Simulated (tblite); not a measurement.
**Geometry relaxation of C5H12AlNO**

C5H12AlNO, computed with GFN2-xTB geometry optimisation, gas phase (tblite 0.8.0).

It belongs to a series of runs on one base structure; here: H on Al replaced by OiPr.

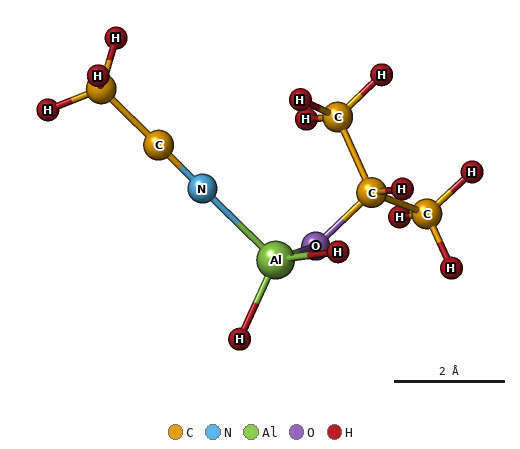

The structure as given in the input (ball-and-stick view, seen at a tilt). Sticks mark near contacts.

**Input file**
```
{"job": {"kind": "relax", "xc": "GFN2-xTB", "basis": "xTB"}, "charge": 0, "multiplicity": 1}
C      3.438000    -0.153200     2.192100
C      2.550800     0.356300     1.123300
N      1.872700     0.744400     0.298400
Al     0.738200     1.388100    -1.062500
O     -0.471500     0.044100    -1.525400
C     -1.600100    -0.013600    -0.683900
C     -2.792400    -0.491700    -1.502600
C     -1.322200    -0.976600     0.481200
H      3.756200     0.690100     2.838600
H      2.873900    -0.895000     2.809200
H      4.317800    -0.633300     1.738900
H      1.612700     1.773000    -2.326000
H     -0.043900     2.678200    -0.526800
H     -1.868600     0.983300    -0.268200
H     -2.989900     0.222000    -2.330500
H     -3.705400    -0.542400    -0.850200
H     -2.593100    -1.497900    -1.923100
H     -1.048400    -1.988900     0.088100
H     -0.502200    -0.598000     1.117800
H     -2.227900    -1.078100     1.120400
```

The first line tells a small driver script what to run in tblite; the rest is the geometry in Å.

Launch command:
```bash
OMP_NUM_THREADS=1 python <driver script> task.json out
```

**What the program printed**
```
step      E/eV     max force
  0    -677.67561    3.363
  1    -677.91221    5.162
  2    -678.21050    1.409
  3    -678.28378    0.624
  4    -678.31202    0.397
  5    -678.33010    0.353
  6    -678.34536    0.370
  7    -678.35851    0.306
  8    -678.37082    0.360
  9    -678.38448    0.331
 10    -678.39827    0.274
 11    -678.41123    0.337
 12    -678.42532    0.405
 13    -678.44473    0.458
 14    -678.47286    0.484
 15    -678.51173    0.586
 16    -678.55167    0.624
 17    -678.58661    0.497
 18    -678.62185    0.513
 19    -678.65214    0.455
 20    -678.67024    0.395
 21    -678.68915    0.331
 22    -678.70906    0.304
 23    -678.72552    0.298
 24    -678.74120    0.303
 25    -678.75743    0.289
 26    -678.77466    0.283
 27    -678.78993    0.294
 28    -678.80192    0.334
 29    -678.81207    0.323
 30    -678.82150    0.250
 31    -678.82966    0.216
 32    -678.83586    0.201
 33    -678.84089    0.199
 34    -678.84594    0.179
 35    -678.85109    0.265
 36    -678.85514    0.184
 37    -678.85825    0.182
 38    -678.86091    0.150
 39    -678.86470    0.181
 40    -678.86939    0.221
 41    -678.87417    0.178
 42    -678.87760    0.136
 43    -678.88071    0.135
 44    -678.88411    0.178
 45    -678.88750    0.164
 46    -678.89072    0.124
 47    -678.89376    0.115
 48    -678.89687    0.166
 49    -678.90003    0.185
 50    -678.90270    0.127
 51    -678.90428    0.100
 52    -678.90590    0.102
 53    -678.90729    0.089
 54    -678.90950    0.084
 55    -678.91050    0.082
 56    -678.91214    0.084
 57    -678.91311    0.076
 58    -678.91416    0.071
 59    -678.91514    0.075
 60    -678.91625    0.067
 61    -678.91714    0.064
 62    -678.91777    0.062
 63    -678.91832    0.056
 64    -678.91901    0.073
 65    -678.91980    0.068
 66    -678.92047    0.053
 67    -678.92088    0.053
 68    -678.92113    0.033
 69    -678.92135    0.033
 70    -678.92153    0.031
 71    -678.92168    0.029
 72    -678.92184    0.029
 73    -678.92207    0.037
 74    -678.92238    0.045
 75    -678.92276    0.050
 76    -678.92319    0.058
 77    -678.92366    0.067
 78    -678.92417    0.066
 79    -678.92468    0.055
 80    -678.92509    0.038
 81    -678.92540    0.039
 82    -678.92566    0.032
 83    -678.92594    0.037
 84    -678.92624    0.042
 85    -678.92651    0.047
 86    -678.92676    0.043
 87    -678.92702    0.035
 88    -678.92732    0.041
 89    -678.92762    0.038
 90    -678.92788    0.030
 91    -678.92809    0.035
 92    -678.92831    0.035
 93    -678.92865    0.044
 94    -678.92919    0.056
 95    -678.92985    0.064
 96    -678.93044    0.056
 97    -678.93085    0.041
 98    -678.93113    0.036
 99    -678.93136    0.036
100    -678.93158    0.025
101    -678.93175    0.032
102    -678.93185    0.020
103    -678.93195    0.055
104    -678.93208    0.050
105    -678.93221    0.020
106    -678.93230    0.016
107    -678.93233    0.016
108    -678.93238    0.017
109    -678.93242    0.013
110    -678.93246    0.010
```

**Trajectory as extended XYZ (Å, eV, eV/Å), 5 of the 111 frames kept, from step=0 to step=110**
```
20
Properties=species:S:1:pos:R:3:forces:R:3 step=0 energy=-677.67561
C     3.4380   -0.1532    2.1921   -1.0160   0.3750  -0.5500
C     2.5508    0.3563    1.1233    2.0460  -1.1920   2.3880
N     1.8727    0.7444    0.2984   -0.3480   0.2390  -0.3900
Al    0.7382    1.3881   -1.0625   -2.1720  -0.1420  -2.4860
O    -0.4715    0.0441   -1.5254    1.2000   1.6700   1.4020
C    -1.6001   -0.0136   -0.6839    0.0840  -0.3760  -0.1610
C    -2.7924   -0.4917   -1.5026   -0.9210  -0.1730  -0.1030
C    -1.3222   -0.9766    0.4812   -0.3360  -0.5850   0.3480
H     3.7562    0.6901    2.8386   -0.1940  -0.4580  -0.4240
H     2.8739   -0.8950    2.8092    0.4160   0.5500  -0.5160
H     4.3178   -0.6333    1.7389   -0.3570   0.1880   0.1320
H     1.6127    1.7730   -2.3260    0.1340  -0.3380   0.5030
H    -0.0439    2.6782   -0.5268    0.3080  -0.4340   0.3500
H    -1.8686    0.9833   -0.2682    0.2540  -0.2170  -0.0780
H    -2.9899    0.2220   -2.3305    0.1580  -0.5440   0.5150
H    -3.7054   -0.5424   -0.8502    0.7690   0.0130  -0.6280
H    -2.5931   -1.4979   -1.9231   -0.1310   0.6390   0.1980
H    -1.0484   -1.9889    0.0881   -0.1800   0.8990   0.3270
H    -0.5022   -0.5980    1.1178   -0.2780  -0.1380  -0.3870
H    -2.2279   -1.0781    1.1204    0.5630   0.0240  -0.4380
20
Properties=species:S:1:pos:R:3:forces:R:3 step=28 energy=-678.80192
C     3.3777   -0.1123    2.1043    0.0030  -0.0220  -0.0030
C     2.6183    0.3701    0.9991   -0.0510  -0.0110   0.0220
N     2.0025    0.7210    0.1013    0.0160   0.0600   0.0460
Al    0.7029    1.5932   -1.1650    0.0600  -0.2920  -0.1500
O    -0.6634    0.6781   -0.8952   -0.1710   0.0080   0.0640
C    -1.8179    0.0361   -0.4363   -0.0890   0.0070   0.1360
C    -2.6838   -0.5375   -1.5669    0.1560   0.0640   0.0360
C    -1.4429   -1.0698    0.5613    0.0080   0.0710  -0.0470
H     3.6700    0.7120    2.7545   -0.0230   0.0110  -0.0350
H     2.7665   -0.8195    2.6649    0.0350  -0.0160   0.0360
H     4.2692   -0.6139    1.7297    0.0330  -0.0220   0.0320
H     1.5170    1.2515   -2.4351   -0.1110   0.0250  -0.0840
H     0.7965    3.0228   -0.5658   -0.0820   0.0040   0.0360
H    -2.4192    0.7907    0.0895   -0.0370   0.0440   0.0620
H    -2.7480    0.1930   -2.3687   -0.0810   0.0000  -0.0190
H    -3.6863   -0.7685   -1.1978    0.2070   0.0670  -0.0480
H    -2.2361   -1.4470   -1.9602    0.0250   0.0190  -0.0590
H    -1.0774   -1.9352    0.0080    0.0670   0.0500   0.1650
H    -0.6546   -0.6889    1.2116   -0.0470  -0.1150  -0.0130
H    -2.2961   -1.3653    1.1754    0.0800   0.0480  -0.1770
20
Properties=species:S:1:pos:R:3:forces:R:3 step=55 energy=-678.91050
C     3.3426   -0.1017    2.0812   -0.0050  -0.0070   0.0030
C     2.6044    0.3208    0.9379    0.0100  -0.0190  -0.0390
N     2.0436    0.6263   -0.0119    0.0130   0.0030  -0.0160
Al    0.6767    1.4919   -1.2132    0.0490  -0.0310  -0.0580
O    -0.7040    0.7673   -0.6590   -0.0110   0.0430  -0.0290
C    -1.8506    0.0685   -0.3157    0.0010  -0.0240  -0.0040
C    -2.5425   -0.4436   -1.5805   -0.0320  -0.0370   0.0040
C    -1.4825   -1.0746    0.6341   -0.0130  -0.0650   0.0350
H     3.6017    0.7568    2.6984   -0.0110   0.0400   0.0010
H     2.7414   -0.7980    2.6637   -0.0150  -0.0210   0.0270
H     4.2542   -0.5973    1.7494    0.0350  -0.0200   0.0180
H     1.1852    1.0432   -2.6071   -0.0050   0.0460   0.0350
H     0.9239    2.9345   -0.6979    0.0010   0.0340   0.0040
H    -2.5370    0.7536    0.2073    0.0080   0.0220   0.0140
H    -2.7249    0.3916   -2.2549    0.0260  -0.0260   0.0420
H    -3.4928   -0.9167   -1.3422    0.0280  -0.0190   0.0370
H    -1.8978   -1.1590   -2.0877   -0.0090   0.0290   0.0240
H    -0.8622   -1.8014    0.1130    0.0030   0.0270  -0.0150
H    -0.9158   -0.6786    1.4760   -0.0150   0.0200  -0.0290
H    -2.3688   -1.5729    1.0180   -0.0570   0.0060  -0.0550
20
Properties=species:S:1:pos:R:3:forces:R:3 step=82 energy=-678.92566
C     3.3172   -0.0842    2.0738    0.0040  -0.0060  -0.0040
C     2.6419    0.2783    0.8710    0.0070  -0.0270  -0.0030
N     2.1276    0.5379   -0.1188   -0.0230  -0.0020   0.0040
Al    0.7134    1.4812   -1.2179    0.0000  -0.0060  -0.0210
O    -0.6732    0.7522   -0.6728    0.0090  -0.0060  -0.0130
C    -1.8311    0.0754   -0.3134    0.0070   0.0150  -0.0040
C    -2.5514   -0.4504   -1.5546   -0.0010  -0.0160  -0.0190
C    -1.4962   -1.0756    0.6383    0.0010  -0.0030  -0.0010
H     3.5303    0.8069    2.6640   -0.0200   0.0070  -0.0240
H     2.6874   -0.7595    2.6530   -0.0010   0.0080   0.0010
H     4.2530   -0.5853    1.8244    0.0010   0.0020   0.0160
H     1.1723    1.1571   -2.6579   -0.0180   0.0040   0.0160
H     0.9970    2.8835   -0.6051   -0.0050   0.0070   0.0150
H    -2.4991    0.7816    0.2050    0.0040   0.0050   0.0270
H    -2.7978    0.3767   -2.2155    0.0160   0.0070  -0.0020
H    -3.4655   -0.9673   -1.2729   -0.0170   0.0080   0.0030
H    -1.9010   -1.1376   -2.0894    0.0230   0.0000  -0.0100
H    -0.8108   -1.7627    0.1450   -0.0010   0.0100   0.0130
H    -1.0181   -0.6867    1.5357   -0.0060  -0.0160  -0.0160
H    -2.4011   -1.6108    0.9168    0.0200   0.0090   0.0210
20
Properties=species:S:1:pos:R:3:forces:R:3 step=110 energy=-678.93246
C     3.2632   -0.0646    2.0489    0.0030  -0.0060   0.0020
C     2.6200    0.1882    0.8020   -0.0040   0.0020   0.0070
N     2.1186    0.3830   -0.2094   -0.0030   0.0060   0.0030
Al    0.7279    1.4779   -1.2037    0.0040   0.0000  -0.0010
O    -0.6619    0.7550   -0.6648    0.0050  -0.0070  -0.0010
C    -1.8159    0.0739   -0.3034    0.0040   0.0010   0.0080
C    -2.5324   -0.4500   -1.5479    0.0050   0.0050   0.0050
C    -1.4711   -1.0745    0.6483   -0.0030   0.0010   0.0030
H     3.4181    0.8805    2.5697   -0.0070  -0.0010  -0.0070
H     2.6342   -0.7134    2.6581   -0.0060   0.0020  -0.0010
H     4.2257   -0.5473    1.8799    0.0040   0.0000  -0.0050
H     1.1220    1.2780   -2.6816   -0.0030   0.0020   0.0000
H     1.0714    2.8158   -0.4795    0.0050  -0.0010  -0.0020
H    -2.4832    0.7773    0.2208   -0.0050  -0.0020  -0.0020
H    -2.7421    0.3782   -2.2201   -0.0020   0.0040  -0.0060
H    -3.4663   -0.9367   -1.2771    0.0050  -0.0050   0.0040
H    -1.8896   -1.1579   -2.0656    0.0000  -0.0040   0.0000
H    -0.7911   -1.7643    0.1517   -0.0050   0.0040   0.0020
H    -0.9814   -0.6814    1.5373    0.0010  -0.0020  -0.0060
H    -2.3713   -1.6069    0.9449    0.0010  -0.0020  -0.0020
```

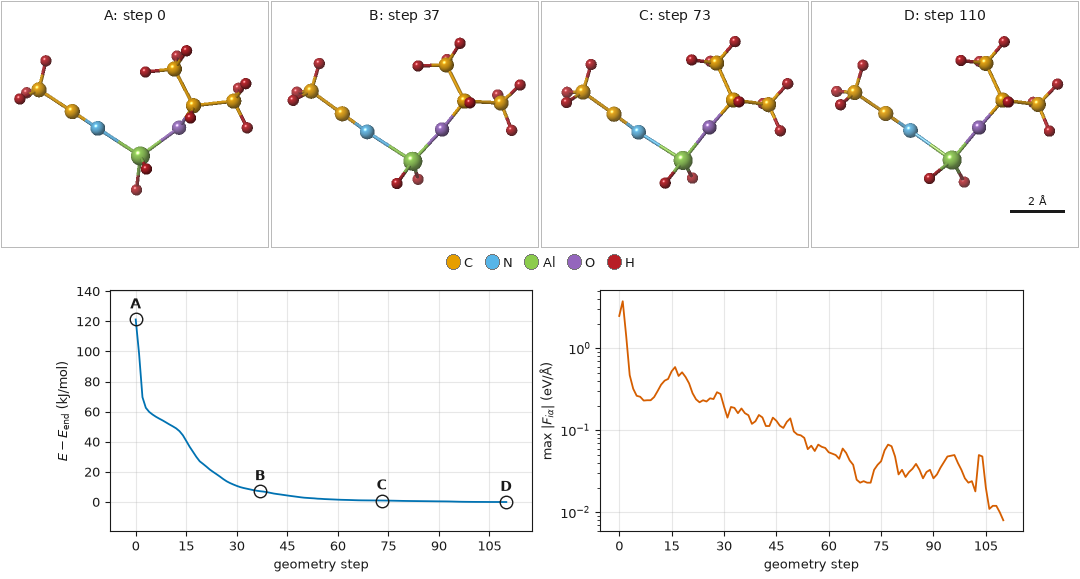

Frames of the relaxation (ball-and-stick view, seen on its broad side) above the curves, on which the letters mark them (steps are counted from 0).

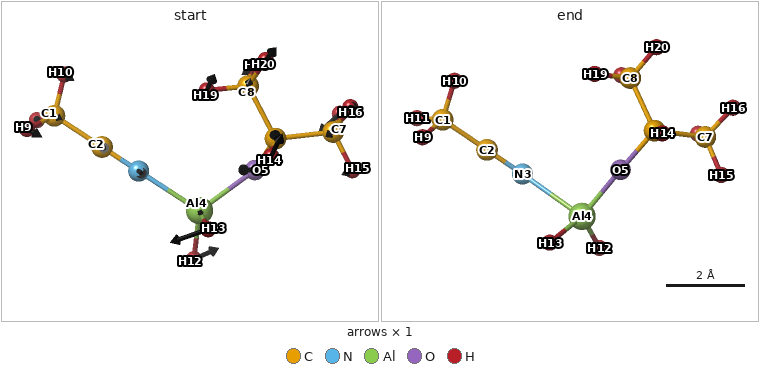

Before (left) and after (right) the relaxation, at one scale (ball-and-stick view, seen on its broad side). The black arrows give the displacements, at true length. The largest moves after the best rigid fit, 1.13 Å, are those of O5 and H13. By element the largest moves are O 1.13 Å, H 1.13 Å, N 0.68 Å, C 0.45 Å, Al 0.17 Å. Among the contacts that change: Al4–O5 1.867 → 1.657 Å, N3–Al4 1.885 → 2.030 Å, C1–C2 1.480 → 1.426 Å, Al4–H12 1.584 → 1.543 Å. Among the angles that change: Al4–O5–C6 113.6° → 175.1°, C2–N3–Al4 179.6° → 145.5°, N3–Al4–H13 109.1° → 94.8°. The energy falls by 121.3 kJ/mol in 110 geometry steps. Largest force component: 2.5 eV/Å at the start, 0.008 eV/Å at the end. (Atoms are counted from 1 in the order of the input.)

**Summary**

- outcome: converged
- total energy: −678.9325 eV
- hardware: 1 CPU thread, shared host
- wall time: 1.4 s
- peak memory: 0.18 GiB

Hardware: one thread of Arm Neoverse N1. The machine was shared with other jobs.
